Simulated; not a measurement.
# Ionisation energy of nine layers of SrCl₂(110)

A slab of nine layers of SrCl₂(110) between vacuum on both sides (PBE, 6 × 4 k-points in the plane). The curve is the electrostatic potential energy of an electron, averaged over planes parallel to the surface; zero is the valence edge.

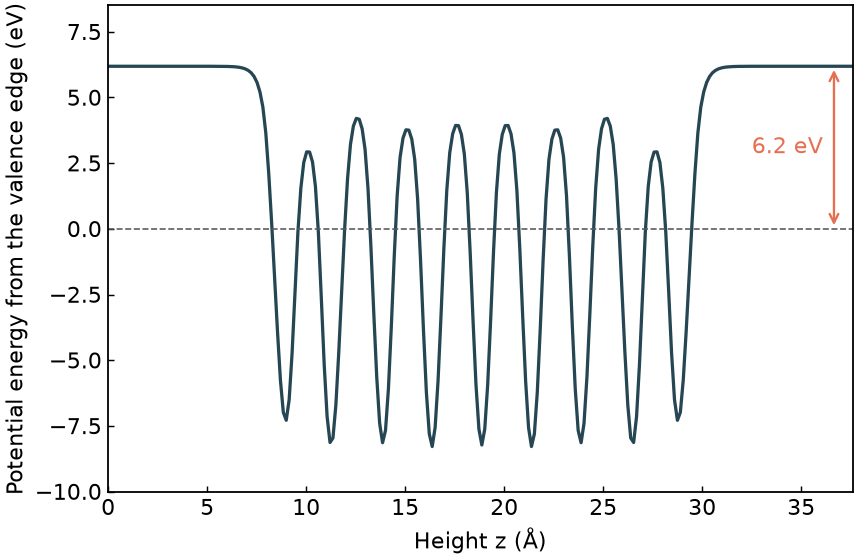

Away from the slab the potential is flat, and its height above the valence edge is the ionisation energy: 6.2 eV on both faces. Near the atoms the curve depends on how their cores are smoothed; only its flat parts count here. PBE puts the valence edge too high as a rule, so measured ionisation energies tend to be larger.

Values given without a source come from calculations.

Run time: 9.4 min on 4 threads of Arm Neoverse V1, shared host (relaxation of atoms and DOS, PBE, SrCl2, 27 atoms, k-mesh 6×4×1, cutoff 420 eV).
